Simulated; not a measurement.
System: CmSe₂, space group C2/m, 3 atoms in the cell, AuTe2 type.

```yaml
crystal:
  lattice:
    - [3.93878, -2.41455, 0.00000]
    - [3.93878, 2.41455, 0.00000]
    - [-0.00388, 0.00000, 5.55450]
  atoms:
    - { symbol: Cm, position: [0.00000, 0.00000, 0.00000] }
    - { symbol: Se, position: [0.68790, 0.68790, 0.28890] }
    - { symbol: Se, position: [0.31210, 0.31210, 0.71110] }
```

Method: DFT LDA+U, scalar-relativistic, plane waves, PAW, Ueff = 3.1 eV on Cm f, spin-polarised, 4×4×3 k mesh, 420 eV cutoff, Gaussian smearing of 0.05 eV.

How will the Cm f shell be filled?

Counting eigenvalues over 0.6 as filled, Cm has 7 filled f states (f⁷), 7 up and 0 down; the eigenvalues sum to 7.1. The small eigenvalues come from mixing with neighbours' orbitals.

The run may have settled in a state above the lowest, so this need not be the ground state. Start of the run: from atoms. Such runs often end in metastable states, so this need not be the lowest one. The atoms aren't at rest in this cell (largest force 1.2 eV/Å), so the relaxed material can differ. The k mesh is coarse for this system. The cell is at −9 GPa in this functional. Spin-orbit coupling is left out, which matters for Cm.

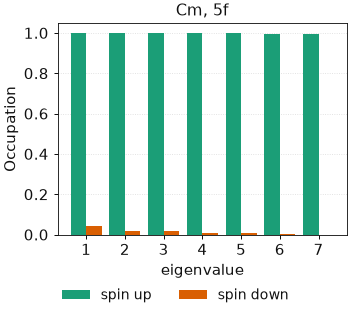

Eigenvalues of the local occupation matrix of the f shell (Löwdin-orthogonalised atomic projectors).

A run of the LDA+U single point behind this (3 atoms in its input) took 14 s of wall time on 2 threads of Arm Neoverse N1, with a peak memory of 0.53 GiB. Command: `dft run input.yaml --threads 2 --pin off --max-ram 3072MiB --backend cpu --events-out ev --progress --plain --runs-dir out`. The host was shared with other jobs. The program was a development build.
